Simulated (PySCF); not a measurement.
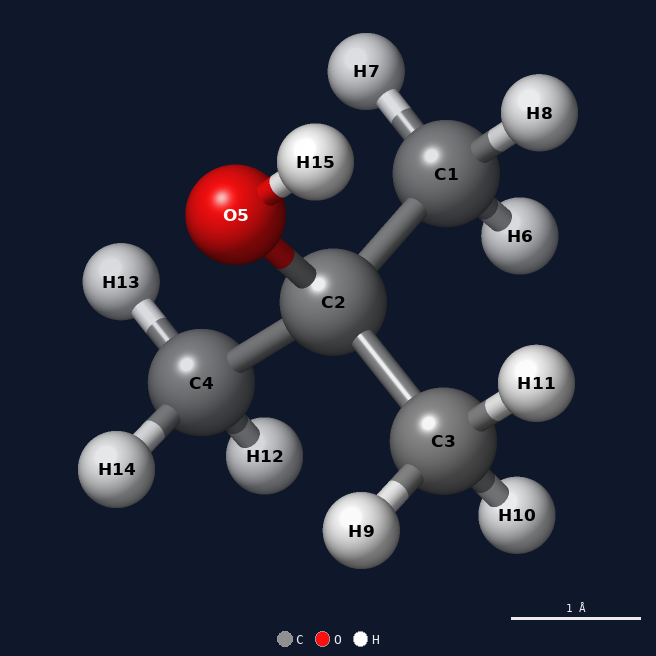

Numbered structure. The computed structure is the end point of a PBE0-D3(BJ)/def2-SVP optimisation. No frequency run is at hand to confirm it as a minimum.

Give these bond angles: C2–C1–H7, C1–C2–C3, C1–C2–C4, C1–C2–O5, C4–C2–O5, C2–C3–H9, C2–C1–H6, C2–C1–H8, C2–C4–H12, C2–C4–H13, C2–C4–H14, C2–O5–H15.

| angle | degrees |
| --- | --- |
| C2–C1–H7 | 110.1 |
| C1–C2–C3 | 110.7 |
| C1–C2–C4 | 110.7 |
| C1–C2–O5 | 109.7 |
| C4–C2–O5 | 105.3 |
| C2–C3–H9 | 110.1 |
| C2–C1–H6 | 111.7 |
| C2–C1–H8 | 110.6 |
| C2–C4–H12 | 111.2 |
| C2–C4–H13 | 110.1 |
| C2–C4–H14 | 110.0 |
| C2–O5–H15 | 107.6 |

Run time: the PBE0-D3(BJ)/def2-SVP geometry optimisation behind this (15 atoms in its input) took 34 s on one thread (processor not recorded).
